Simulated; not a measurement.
System: Po⁹⁺ (Z = 84, 75 electrons), configuration [Xe] 4f14 5d7 (5d3/2: 4, 5d5/2: 3). Theory: Dirac Kohn-Sham, exchange-only PBE, spin-unpolarised, spherical densities, finite nucleus (computed with the in-house radial solver).

Wanted: the number of electrons inside radius r (solid) and the radial density 4πr²ρ (dashed).

The count levels off at 75 electrons. Half of them lie within 0.320 bohr, 90 % within 0.949 bohr and 99 % within 1.58 bohr. The radial density has minima at 0.0205, 0.0852 and 0.241 bohr, where the count stands at 2.0, 11.0 and 30.1; these part the shells that the density resolves.

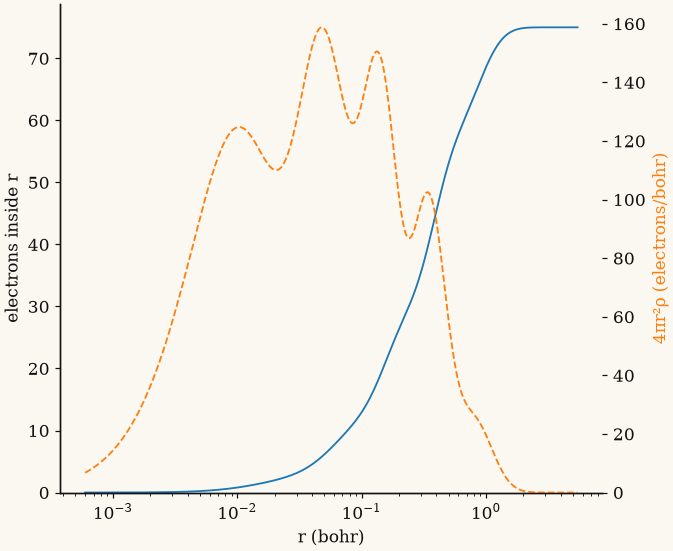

The run behind this took 0.15 s on one thread (processor not recorded).
